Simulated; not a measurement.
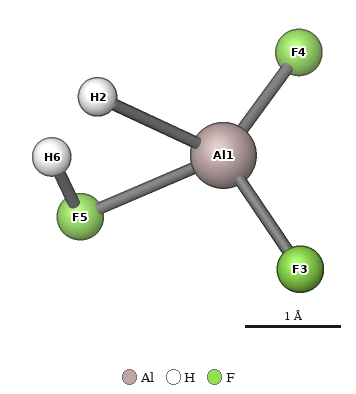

*The structure as given in the input (ball-and-stick view, seen at a tilt; atoms are numbered from 1 in the order of the input). Sticks mark near contacts.*

Bond lengths as drawn: Al–F 1.64 to 1.84 Å, Al–H 1.68 Å and F–H 1.09 Å.

AlH₂F₃: molecular dynamics (part 1 of 5)

The run: molecular dynamics of AlH₂F₃. Method and program: RKS BHLYP-D4/def2-SVP.

It belongs to a series of runs on one base structure; here: dynamics from the highest image of the converged band. Figures and captions count atoms from 1; the log counts them from 0 in places.

**Input**
```yaml
crystal:
  periodic: [false, false, false]
  atoms:
    - { symbol: Al, position_ang: [0.011288, -0.198389, 0.016102] }
    - { symbol: H, position_ang: [0.01846, 0.046671, 1.680118] }
    - { symbol: F, position_ang: [1.423488, 0.142997, -0.743113] }
    - { symbol: F, position_ang: [-1.42718, 0.079222, -0.719427] }
    - { symbol: F, position_ang: [0.055441, -1.867051, 0.797799] }
    - { symbol: H, position_ang: [0.046303, -1.101951, 1.580523] }
basis:
  gaussian: { orbitals: def2-SVP }
hamiltonian:
  xc: { name: BHLYP }
  dispersion: d4
md:
  timestep: 0.5
  n_steps: 200
  ensemble: nve
  temperature: 300.0
  initial_velocities: maxwell_boltzmann
  seed: 5161
```

Launch command:
```bash
dft run input.yaml --threads 1 --pin off --max-ram 2048MiB --backend cpu --events-out ev --progress --plain --runs-dir out
```

**What the program printed**
```
Engine: dft, aarch64-unknown-linux-gnu
Functional definition: BHLYP
  parameter a = 0.5
  exchange = (1 - a)*b88_x + a*exact_x
  correlation = lyp_c
691 factors; integrals over basis functions are off by at most 3.1e-4 eV
mean field evaluation 1: about -14768.7474 eV, gradient 4.9e1 eV
mean field evaluation 2: about -14767.6894 eV, gradient 5.8e1 eV
mean field evaluation 4: about -14772.5061 eV, gradient 5.2e-1 eV
mean field evaluation 8: about -14772.5386 eV, gradient 2.3e-3 eV
mean field -14772.53862872 eV, -542.8807814191 hartree, gradient 7.0e-5 eV, S^2 0.000000; 0 other end points of the search recorded, 0 dependent functions left out
the calculation of the forces begins
reference -14772.53877821 eV, -542.8807869128 hartree; 21, 21 occupied and 49, 49 virtual orbitals, 691 factors
md step     0: t =     0.00 fs  T =   300.0 K  F+E_penalty+E_count = -14772.62574026 eV  E_kin = 0.155112 eV  conserved = -14772.47062826 eV  (22 SCF iters)
these checks for a lower state are left out or cut short: starts, cluster_reference, orbital_swaps, neighbouring_geometries, increment
691 factors; integrals over basis functions are off by at most 3.1e-4 eV
mean field evaluation 16: about -14772.5380 eV, gradient 2.3e-1 eV
mean field -14772.53807485 eV, -542.8807610647 hartree, gradient 9.1e-6 eV, S^2 0.000000; 0 other end points of the search recorded, 0 dependent functions left out
the calculation of the forces begins
reference -14772.53822432 eV, -542.8807665577 hartree; 21, 21 occupied and 49, 49 virtual orbitals, 691 factors
md step     1: t =     0.50 fs  T =   298.9 K  F+E_penalty+E_count = -14772.62518614 eV  E_kin = 0.154559 eV  conserved = -14772.47062696 eV  (30 SCF iters)
[... from here on the SCF iterations and repeated set-up lines of each step are left out, up to the last step ...]
md step     2: t =     1.00 fs  T =   295.2 K  F+E_penalty+E_count = -14772.62324866 eV  E_kin = 0.152628 eV  conserved = -14772.47062025 eV  (30 SCF iters)
md step     3: t =     1.50 fs  T =   289.0 K  F+E_penalty+E_count = -14772.62003737 eV  E_kin = 0.149429 eV  conserved = -14772.47060866 eV  (30 SCF iters)
md step     4: t =     2.00 fs  T =   280.7 K  F+E_penalty+E_count = -14772.61573828 eV  E_kin = 0.145145 eV  conserved = -14772.47059312 eV  (23 SCF iters)
md step     5: t =     2.50 fs  T =   270.8 K  F+E_penalty+E_count = -14772.61059891 eV  E_kin = 0.140024 eV  conserved = -14772.47057504 eV  (23 SCF iters)
md step     6: t =     3.00 fs  T =   259.8 K  F+E_penalty+E_count = -14772.60490630 eV  E_kin = 0.134350 eV  conserved = -14772.47055608 eV  (23 SCF iters)
md step     7: t =     3.50 fs  T =   248.4 K  F+E_penalty+E_count = -14772.59896072 eV  E_kin = 0.128423 eV  conserved = -14772.47053800 eV  (23 SCF iters)
md step     8: t =     4.00 fs  T =   237.0 K  F+E_penalty+E_count = -14772.59304829 eV  E_kin = 0.122526 eV  conserved = -14772.47052237 eV  (23 SCF iters)
md step     9: t =     4.50 fs  T =   226.1 K  F+E_penalty+E_count = -14772.58741686 eV  E_kin = 0.116907 eV  conserved = -14772.47051028 eV  (23 SCF iters)
md step    10: t =     5.00 fs  T =   216.1 K  F+E_penalty+E_count = -14772.58225880 eV  E_kin = 0.111757 eV  conserved = -14772.47050218 eV  (23 SCF iters)
md step    11: t =     5.50 fs  T =   207.3 K  F+E_penalty+E_count = -14772.57770382 eV  E_kin = 0.107206 eV  conserved = -14772.47049790 eV  (23 SCF iters)
md step    12: t =     6.00 fs  T =   199.8 K  F+E_penalty+E_count = -14772.57382212 eV  E_kin = 0.103325 eV  conserved = -14772.47049662 eV  (23 SCF iters)
md step    13: t =     6.50 fs  T =   193.7 K  F+E_penalty+E_count = -14772.57063684 eV  E_kin = 0.100140 eV  conserved = -14772.47049715 eV  (23 SCF iters)
md step    14: t =     7.00 fs  T =   188.9 K  F+E_penalty+E_count = -14772.56814231 eV  E_kin = 0.097644 eV  conserved = -14772.47049822 eV  (23 SCF iters)
md step    15: t =     7.50 fs  T =   185.3 K  F+E_penalty+E_count = -14772.56632357 eV  E_kin = 0.095825 eV  conserved = -14772.47049874 eV  (23 SCF iters)
md step    16: t =     8.00 fs  T =   183.1 K  F+E_penalty+E_count = -14772.56517314 eV  E_kin = 0.094675 eV  conserved = -14772.47049803 eV  (23 SCF iters)
md step    17: t =     8.50 fs  T =   182.2 K  F+E_penalty+E_count = -14772.56470183 eV  E_kin = 0.094206 eV  conserved = -14772.47049587 eV  (23 SCF iters)
md step    18: t =     9.00 fs  T =   182.7 K  F+E_penalty+E_count = -14772.56494192 eV  E_kin = 0.094449 eV  conserved = -14772.47049255 eV  (25 SCF iters)
md step    19: t =     9.50 fs  T =   184.6 K  F+E_penalty+E_count = -14772.56594299 eV  E_kin = 0.095454 eV  conserved = -14772.47048871 eV  (23 SCF iters)
md step    20: t =    10.00 fs  T =   188.1 K  F+E_penalty+E_count = -14772.56776172 eV  E_kin = 0.097276 eV  conserved = -14772.47048528 eV  (23 SCF iters)
md step    21: t =    10.50 fs  T =   193.3 K  F+E_penalty+E_count = -14772.57044786 eV  E_kin = 0.099965 eV  conserved = -14772.47048315 eV  (23 SCF iters)
md step    22: t =    11.00 fs  T =   200.3 K  F+E_penalty+E_count = -14772.57402934 eV  E_kin = 0.103546 eV  conserved = -14772.47048348 eV  (23 SCF iters)
md step    23: t =    11.50 fs  T =   208.9 K  F+E_penalty+E_count = -14772.57849771 eV  E_kin = 0.108011 eV  conserved = -14772.47048692 eV  (23 SCF iters)
md step    24: t =    12.00 fs  T =   219.1 K  F+E_penalty+E_count = -14772.58379804 eV  E_kin = 0.113304 eV  conserved = -14772.47049389 eV  (23 SCF iters)
md step    25: t =    12.50 fs  T =   230.8 K  F+E_penalty+E_count = -14772.58982416 eV  E_kin = 0.119320 eV  conserved = -14772.47050433 eV  (30 SCF iters)
md step    26: t =    13.00 fs  T =   243.5 K  F+E_penalty+E_count = -14772.59642225 eV  E_kin = 0.125905 eV  conserved = -14772.47051750 eV  (30 SCF iters)
md step    27: t =    13.50 fs  T =   257.0 K  F+E_penalty+E_count = -14772.60340499 eV  E_kin = 0.132873 eV  conserved = -14772.47053184 eV  (30 SCF iters)
md step    28: t =    14.00 fs  T =   270.8 K  F+E_penalty+E_count = -14772.61057821 eV  E_kin = 0.140033 eV  conserved = -14772.47054492 eV  (30 SCF iters)
md step    29: t =    14.50 fs  T =   284.7 K  F+E_penalty+E_count = -14772.61777948 eV  E_kin = 0.147226 eV  conserved = -14772.47055375 eV  (30 SCF iters)
md step    30: t =    15.00 fs  T =   298.6 K  F+E_penalty+E_count = -14772.62492384 eV  E_kin = 0.154368 eV  conserved = -14772.47055545 eV  (30 SCF iters)
md step    31: t =    15.50 fs  T =   312.3 K  F+E_penalty+E_count = -14772.63204431 eV  E_kin = 0.161496 eV  conserved = -14772.47054845 eV  (30 SCF iters)
md step    32: t =    16.00 fs  T =   326.4 K  F+E_penalty+E_count = -14772.63930893 eV  E_kin = 0.168775 eV  conserved = -14772.47053417 eV  (30 SCF iters)
md step    33: t =    16.50 fs  T =   341.3 K  F+E_penalty+E_count = -14772.64699288 eV  E_kin = 0.176476 eV  conserved = -14772.47051732 eV  (30 SCF iters)
md step    34: t =    17.00 fs  T =   357.6 K  F+E_penalty+E_count = -14772.65539809 eV  E_kin = 0.184893 eV  conserved = -14772.47050539 eV  (30 SCF iters)
md step    35: t =    17.50 fs  T =   375.7 K  F+E_penalty+E_count = -14772.66473546 eV  E_kin = 0.194230 eV  conserved = -14772.47050550 eV  (30 SCF iters)
md step    36: t =    18.00 fs  T =   395.5 K  F+E_penalty+E_count = -14772.67501628 eV  E_kin = 0.204496 eV  conserved = -14772.47052066 eV  (30 SCF iters)
md step    37: t =    18.50 fs  T =   416.7 K  F+E_penalty+E_count = -14772.68601110 eV  E_kin = 0.215464 eV  conserved = -14772.47054715 eV  (25 SCF iters)
md step    38: t =    19.00 fs  T =   438.5 K  F+E_penalty+E_count = -14772.69731367 eV  E_kin = 0.226739 eV  conserved = -14772.47057501 eV  (30 SCF iters)
md step    39: t =    19.50 fs  T =   460.1 K  F+E_penalty+E_count = -14772.70849725 eV  E_kin = 0.237905 eV  conserved = -14772.47059253 eV  (30 SCF iters)
md step    40: t =    20.00 fs  T =   481.0 K  F+E_penalty+E_count = -14772.71929730 eV  E_kin = 0.248706 eV  conserved = -14772.47059170 eV  (30 SCF iters)
md step    41: t =    20.50 fs  T =   501.2 K  F+E_penalty+E_count = -14772.72973736 eV  E_kin = 0.259165 eV  conserved = -14772.47057189 eV  (30 SCF iters)
md step    42: t =    21.00 fs  T =   521.4 K  F+E_penalty+E_count = -14772.74013871 eV  E_kin = 0.269598 eV  conserved = -14772.47054029 eV  (30 SCF iters, 3 dispersion substeps)
md step    43: t =    21.50 fs  T =   542.5 K  F+E_penalty+E_count = -14772.75100616 eV  E_kin = 0.280496 eV  conserved = -14772.47050978 eV  (30 SCF iters, 3 dispersion substeps)
md step    44: t =    22.00 fs  T =   565.4 K  F+E_penalty+E_count = -14772.76282912 eV  E_kin = 0.292336 eV  conserved = -14772.47049343 eV  (29 SCF iters, 3 dispersion substeps)
md step    45: t =    22.50 fs  T =   590.6 K  F+E_penalty+E_count = -14772.77587242 eV  E_kin = 0.305372 eV  conserved = -14772.47050043 eV  (29 SCF iters, 3 dispersion substeps)
md step    46: t =    23.00 fs  T =   617.9 K  F+E_penalty+E_count = -14772.79003086 eV  E_kin = 0.319499 eV  conserved = -14772.47053193 eV  (28 SCF iters, 3 dispersion substeps)
md step    47: t =    23.50 fs  T =   646.4 K  F+E_penalty+E_count = -14772.80481006 eV  E_kin = 0.334231 eV  conserved = -14772.47057935 eV  (29 SCF iters, 3 dispersion substeps)
md step    48: t =    24.00 fs  T =   674.7 K  F+E_penalty+E_count = -14772.81945965 eV  E_kin = 0.348834 eV  conserved = -14772.47062599 eV  (29 SCF iters, 3 dispersion substeps)
md step    49: t =    24.50 fs  T =   701.3 K  F+E_penalty+E_count = -14772.83323054 eV  E_kin = 0.362577 eV  conserved = -14772.47065314 eV  (30 SCF iters, 3 dispersion substeps)
md step    50: t =    25.00 fs  T =   725.3 K  F+E_penalty+E_count = -14772.84566064 eV  E_kin = 0.375011 eV  conserved = -14772.47064958 eV  (29 SCF iters, 3 dispersion substeps)
md step    51: t =    25.50 fs  T =   746.8 K  F+E_penalty+E_count = -14772.85674491 eV  E_kin = 0.386125 eV  conserved = -14772.47061983 eV  (30 SCF iters, 3 dispersion substeps)
md step    52: t =    26.00 fs  T =   766.4 K  F+E_penalty+E_count = -14772.86686815 eV  E_kin = 0.396283 eV  conserved = -14772.47058482 eV  (30 SCF iters, 3 dispersion substeps)
md step    53: t =    26.50 fs  T =   785.1 K  F+E_penalty+E_count = -14772.87650105 eV  E_kin = 0.405931 eV  conserved = -14772.47057017 eV  (30 SCF iters, 3 dispersion substeps)
md step    54: t =    27.00 fs  T =   803.1 K  F+E_penalty+E_count = -14772.88583368 eV  E_kin = 0.415245 eV  conserved = -14772.47058858 eV  (25 SCF iters, 3 dispersion substeps)
md step    55: t =    27.50 fs  T =   820.0 K  F+E_penalty+E_count = -14772.89460122 eV  E_kin = 0.423971 eV  conserved = -14772.47063001 eV  (30 SCF iters, 3 dispersion substeps)
md step    56: t =    28.00 fs  T =   834.7 K  F+E_penalty+E_count = -14772.90224129 eV  E_kin = 0.431573 eV  conserved = -14772.47066811 eV  (30 SCF iters, 3 dispersion substeps)
md step    57: t =    28.50 fs  T =   846.4 K  F+E_penalty+E_count = -14772.90828329 eV  E_kin = 0.437605 eV  conserved = -14772.47067828 eV  (30 SCF iters, 3 dispersion substeps)
md step    58: t =    29.00 fs  T =   855.0 K  F+E_penalty+E_count = -14772.91270567 eV  E_kin = 0.442053 eV  conserved = -14772.47065283 eV  (30 SCF iters, 3 dispersion substeps)
md step    59: t =    29.50 fs  T =   861.5 K  F+E_penalty+E_count = -14772.91603739 eV  E_kin = 0.445433 eV  conserved = -14772.47060395 eV  (29 SCF iters, 3 dispersion substeps)
md step    60: t =    30.00 fs  T =   867.6 K  F+E_penalty+E_count = -14772.91915652 eV  E_kin = 0.448602 eV  conserved = -14772.47055475 eV  (29 SCF iters, 3 dispersion substeps)
md step    61: t =    30.50 fs  T =   874.9 K  F+E_penalty+E_count = -14772.92291092 eV  E_kin = 0.452382 eV  conserved = -14772.47052894 eV  (29 SCF iters, 3 dispersion substeps)
md step    62: t =    31.00 fs  T =   884.3 K  F+E_penalty+E_count = -14772.92774102 eV  E_kin = 0.457202 eV  conserved = -14772.47053935 eV  (29 SCF iters, 3 dispersion substeps)
md step    63: t =    31.50 fs  T =   895.3 K  F+E_penalty+E_count = -14772.93346943 eV  E_kin = 0.462886 eV  conserved = -14772.47058373 eV  (29 SCF iters, 3 dispersion substeps)
md step    64: t =    32.00 fs  T =   906.5 K  F+E_penalty+E_count = -14772.93933866 eV  E_kin = 0.468694 eV  conserved = -14772.47064436 eV  (29 SCF iters, 3 dispersion substeps)
md step    65: t =    32.50 fs  T =   916.0 K  F+E_penalty+E_count = -14772.94429596 eV  E_kin = 0.473602 eV  conserved = -14772.47069427 eV  (29 SCF iters, 3 dispersion substeps)
md step    66: t =    33.00 fs  T =   922.0 K  F+E_penalty+E_count = -14772.94742423 eV  E_kin = 0.476715 eV  conserved = -14772.47070920 eV  (29 SCF iters, 3 dispersion substeps)
md step    67: t =    33.50 fs  T =   923.8 K  F+E_penalty+E_count = -14772.94833079 eV  E_kin = 0.477649 eV  conserved = -14772.47068166 eV  (29 SCF iters, 3 dispersion substeps)
md step    68: t =    34.00 fs  T =   921.9 K  F+E_penalty+E_count = -14772.94727847 eV  E_kin = 0.476650 eV  conserved = -14772.47062826 eV  (29 SCF iters, 3 dispersion substeps)
md step    69: t =    34.50 fs  T =   917.5 K  F+E_penalty+E_count = -14772.94494848 eV  E_kin = 0.474366 eV  conserved = -14772.47058225 eV  (29 SCF iters, 3 dispersion substeps)
md step    70: t =    35.00 fs  T =   911.7 K  F+E_penalty+E_count = -14772.94195486 eV  E_kin = 0.471382 eV  conserved = -14772.47057324 eV  (30 SCF iters, 3 dispersion substeps)
md step    71: t =    35.50 fs  T =   904.8 K  F+E_penalty+E_count = -14772.93842921 eV  E_kin = 0.467827 eV  conserved = -14772.47060237 eV  (30 SCF iters, 3 dispersion substeps)
md step    72: t =    36.00 fs  T =   896.2 K  F+E_penalty+E_count = -14772.93399189 eV  E_kin = 0.463348 eV  conserved = -14772.47064427 eV  (25 SCF iters, 3 dispersion substeps)
md step    73: t =    36.50 fs  T =   884.8 K  F+E_penalty+E_count = -14772.92811832 eV  E_kin = 0.457453 eV  conserved = -14772.47066519 eV  (30 SCF iters, 3 dispersion substeps)
md step    74: t =    37.00 fs  T =   870.3 K  F+E_penalty+E_count = -14772.92062514 eV  E_kin = 0.449978 eV  conserved = -14772.47064695 eV  (31 SCF iters, 3 dispersion substeps)
md step    75: t =    37.50 fs  T =   853.6 K  F+E_penalty+E_count = -14772.91193009 eV  E_kin = 0.441334 eV  conserved = -14772.47059590 eV  (31 SCF iters, 3 dispersion substeps)
md step    76: t =    38.00 fs  T =   836.3 K  F+E_penalty+E_count = -14772.90293753 eV  E_kin = 0.432400 eV  conserved = -14772.47053708 eV  (30 SCF iters, 3 dispersion substeps)
md step    77: t =    38.50 fs  T =   820.3 K  F+E_penalty+E_count = -14772.89464214 eV  E_kin = 0.424143 eV  conserved = -14772.47049895 eV  (30 SCF iters, 3 dispersion substeps)
md step    78: t =    39.00 fs  T =   806.9 K  F+E_penalty+E_count = -14772.88767779 eV  E_kin = 0.417178 eV  conserved = -14772.47049994 eV  (30 SCF iters, 3 dispersion substeps)
md step    79: t =    39.50 fs  T =   795.8 K  F+E_penalty+E_count = -14772.88202468 eV  E_kin = 0.411484 eV  conserved = -14772.47054085 eV  (31 SCF iters, 3 dispersion substeps)
md step    80: t =    40.00 fs  T =   786.0 K  F+E_penalty+E_count = -14772.87700016 eV  E_kin = 0.406396 eV  conserved = -14772.47060385 eV  (31 SCF iters, 3 dispersion substeps)
md step    81: t =    40.50 fs  T =   775.4 K  F+E_penalty+E_count = -14772.87154645 eV  E_kin = 0.400888 eV  conserved = -14772.47065877 eV  (31 SCF iters, 3 dispersion substeps)
md step    82: t =    41.00 fs  T =   762.1 K  F+E_penalty+E_count = -14772.86471099 eV  E_kin = 0.394035 eV  conserved = -14772.47067617 eV  (31 SCF iters, 3 dispersion substeps)
md step    83: t =    41.50 fs  T =   745.5 K  F+E_penalty+E_count = -14772.85610923 eV  E_kin = 0.385464 eV  conserved = -14772.47064483 eV  (31 SCF iters, 3 dispersion substeps)
md step    84: t =    42.00 fs  T =   726.3 K  F+E_penalty+E_count = -14772.84611177 eV  E_kin = 0.375531 eV  conserved = -14772.47058098 eV  (31 SCF iters, 3 dispersion substeps)
md step    85: t =    42.50 fs  T =   706.1 K  F+E_penalty+E_count = -14772.83560596 eV  E_kin = 0.365084 eV  conserved = -14772.47052147 eV  (31 SCF iters, 3 dispersion substeps)
md step    86: t =    43.00 fs  T =   686.5 K  F+E_penalty+E_count = -14772.82544044 eV  E_kin = 0.354939 eV  conserved = -14772.47050193 eV  (30 SCF iters, 3 dispersion substeps)
md step    87: t =    43.50 fs  T =   668.0 K  F+E_penalty+E_count = -14772.81590812 eV  E_kin = 0.345381 eV  conserved = -14772.47052719 eV  (30 SCF iters, 3 dispersion substeps)
md step    88: t =    44.00 fs  T =   650.0 K  F+E_penalty+E_count = -14772.80665587 eV  E_kin = 0.336083 eV  conserved = -14772.47057288 eV  (31 SCF iters, 3 dispersion substeps)
md step    89: t =    44.50 fs  T =   631.4 K  F+E_penalty+E_count = -14772.79706014 eV  E_kin = 0.326460 eV  conserved = -14772.47060025 eV  (24 SCF iters, 3 dispersion substeps)
md step    90: t =    45.00 fs  T =   611.6 K  F+E_penalty+E_count = -14772.78678622 eV  E_kin = 0.316201 eV  conserved = -14772.47058532 eV  (31 SCF iters, 3 dispersion substeps)
md step    91: t =    45.50 fs  T =   591.0 K  F+E_penalty+E_count = -14772.77612675 eV  E_kin = 0.305591 eV  conserved = -14772.47053573 eV  (31 SCF iters, 3 dispersion substeps)
md step    92: t =    46.00 fs  T =   571.4 K  F+E_penalty+E_count = -14772.76591358 eV  E_kin = 0.295438 eV  conserved = -14772.47047600 eV  (31 SCF iters, 3 dispersion substeps)
md step    93: t =    46.50 fs  T =   554.5 K  F+E_penalty+E_count = -14772.75713632 eV  E_kin = 0.286685 eV  conserved = -14772.47045130 eV  (31 SCF iters, 3 dispersion substeps)
md step    94: t =    47.00 fs  T =   541.5 K  F+E_penalty+E_count = -14772.75040391 eV  E_kin = 0.279952 eV  conserved = -14772.47045209 eV  (31 SCF iters, 3 dispersion substeps)
md step    95: t =    47.50 fs  T =   532.3 K  F+E_penalty+E_count = -14772.74571605 eV  E_kin = 0.275221 eV  conserved = -14772.47049456 eV  (31 SCF iters, 3 dispersion substeps)
md step    96: t =    48.00 fs  T =   525.7 K  F+E_penalty+E_count = -14772.74238532 eV  E_kin = 0.271825 eV  conserved = -14772.47056044 eV  (31 SCF iters, 3 dispersion substeps)
md step    97: t =    48.50 fs  T =   519.7 K  F+E_penalty+E_count = -14772.73934585 eV  E_kin = 0.268727 eV  conserved = -14772.47061858 eV  (31 SCF iters, 3 dispersion substeps)
md step    98: t =    49.00 fs  T =   512.5 K  F+E_penalty+E_count = -14772.73564686 eV  E_kin = 0.265008 eV  conserved = -14772.47063893 eV  (31 SCF iters, 3 dispersion substeps)
md step    99: t =    49.50 fs  T =   503.5 K  F+E_penalty+E_count = -14772.73091791 eV  E_kin = 0.260307 eV  conserved = -14772.47061101 eV  (31 SCF iters, 3 dispersion substeps)
md step   100: t =    50.00 fs  T =   493.2 K  F+E_penalty+E_count = -14772.72553271 eV  E_kin = 0.254979 eV  conserved = -14772.47055368 eV  (31 SCF iters, 3 dispersion substeps)
md step   101: t =    50.50 fs  T =   483.2 K  F+E_penalty+E_count = -14772.72032387 eV  E_kin = 0.249818 eV  conserved = -14772.47050610 eV  (31 SCF iters, 3 dispersion substeps)
md step   102: t =    51.00 fs  T =   474.8 K  F+E_penalty+E_count = -14772.71598978 eV  E_kin = 0.245488 eV  conserved = -14772.47050193 eV  (31 SCF iters, 3 dispersion substeps)
md step   103: t =    51.50 fs  T =   468.2 K  F+E_penalty+E_count = -14772.71259529 eV  E_kin = 0.242053 eV  conserved = -14772.47054274 eV  (31 SCF iters, 3 dispersion substeps)
md step   104: t =    52.00 fs  T =   462.1 K  F+E_penalty+E_count = -14772.70954558 eV  E_kin = 0.238948 eV  conserved = -14772.47059737 eV  (31 SCF iters, 3 dispersion substeps)
md step   105: t =    52.50 fs  T =   455.3 K  F+E_penalty+E_count = -14772.70604782 eV  E_kin = 0.235422 eV  conserved = -14772.47062629 eV  (25 SCF iters, 3 dispersion substeps)
md step   106: t =    53.00 fs  T =   447.0 K  F+E_penalty+E_count = -14772.70170169 eV  E_kin = 0.231092 eV  conserved = -14772.47060969 eV  (31 SCF iters, 3 dispersion substeps)
md step   107: t =    53.50 fs  T =   437.6 K  F+E_penalty+E_count = -14772.69680096 eV  E_kin = 0.226244 eV  conserved = -14772.47055735 eV  (31 SCF iters, 3 dispersion substeps)
md step   108: t =    54.00 fs  T =   428.8 K  F+E_penalty+E_count = -14772.69218432 eV  E_kin = 0.221685 eV  conserved = -14772.47049946 eV  (31 SCF iters, 3 dispersion substeps)
md step   109: t =    54.50 fs  T =   422.2 K  F+E_penalty+E_count = -14772.68877137 eV  E_kin = 0.218304 eV  conserved = -14772.47046785 eV  (31 SCF iters, 3 dispersion substeps)
```

Time and hardware: the BHLYP-D4/def2-SVP dynamics run behind this (6 atoms in its input) took 6.3 min of wall time on one thread of Arm Neoverse V2, with a peak memory of 0.12 GiB. The host was shared, so the time is rough. The program was a development build.
